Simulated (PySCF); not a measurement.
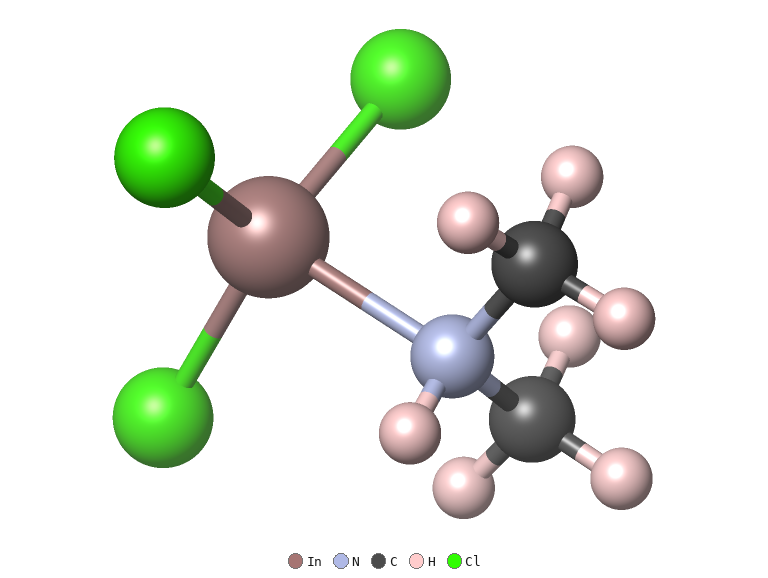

Computed geometry: PBE0-D3(BJ)/def2-SVP optimisation. No frequency run is at hand to confirm it as a minimum. Method: ωB97X-D/def2-SVPD, gas phase, core potentials on In (PySCF 2.14.0). Excitations: vertical, linear response.

Computed properties:

The species is C2H7Cl3InN.
- dipole moment: 6.23 D
- HOMO energy (Kohn–Sham orbital): −10.62 eV
- LUMO energy (Kohn–Sham orbital): −0.28 eV
- HOMO–LUMO gap: 10.35 eV
- mean static polarisability: 108.9 bohr³
- lowest vertical singlet excitation: 5.81 eV
- its oscillator strength: 0.000
- brightest of the 10 lowest singlets: 7.57 eV
- its oscillator strength: 0.23

The TDDFT wB97X-D/def2-SVPD run behind this (14 atoms in its input) took 7.1 min of wall time on one thread of Arm Neoverse V1, with a peak memory of 1.3 GiB. The host was shared, so the time is rough.
